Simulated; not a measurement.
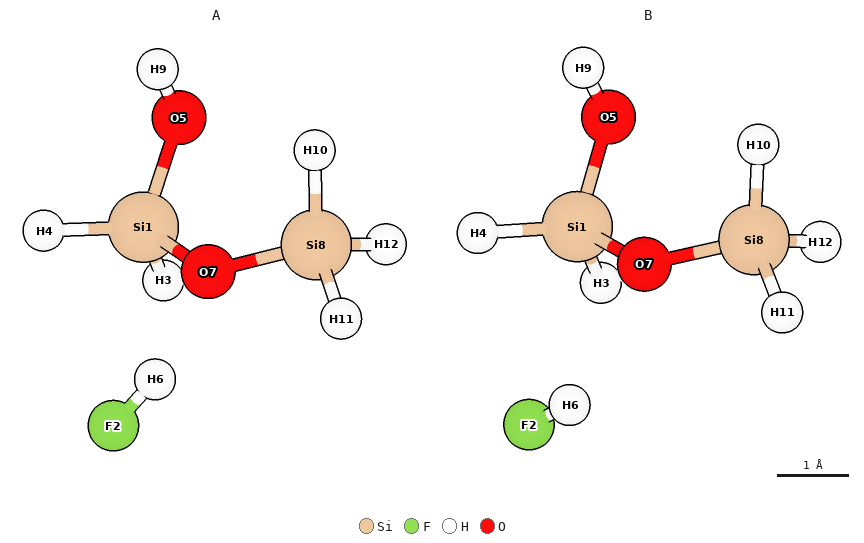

Two geometries of Si₂H₇O₂F, drawn at one scale. One is the start of a relaxation, the other its converged end. The picture is a ball-and-stick view, seen at a tilt.

Level of theory: RKS PBE0-D4/def2-SVP. Settings: no spin polarisation; force threshold 0.03 eV/Å; at most 50 steps.

Which geometry has the lower energy?

Answer. Structure A is the relaxed one. The run was meant to prepare an end point of a later path (reaction) calculation, from a guessed geometry; whether the relaxed structure still is that end point isn't judged here. The atom that moves furthest after the best rigid fit is H6 (0.44 Å). By element the largest moves are H 0.44 Å, F 0.37 Å, O 0.17 Å, Si 0.11 Å. Among the contacts that change: Si1–O7 1.728 → 1.687 Å, F2–H6 0.911 → 0.937 Å, O7–Si8 1.668 → 1.681 Å. After 6 accepted moves (7 points after the start) the energy has fallen by 0.155 eV. The largest force component goes from 1 to 0.018 eV/Å. The line search rejected the trial step at point 4 of the run, counted from 0.

Limits of the set-up: the start holds two separate molecules, 2.3 Å apart at their closest, whose relative position is a soft coordinate.

The PBE0-D4/def2-SVP relaxation behind this (12 atoms in its input) needed 20 s of wall time on 2 threads of Intel Xeon 6975P-C (Granite Rapids), with a peak memory of 0.28 GiB. Launch command: `dft run input.yaml --threads 2 --pin off --max-ram 3072MiB --backend cpu --events-out ev --progress --plain --runs-dir out`. The host was shared, and the program was a development build.
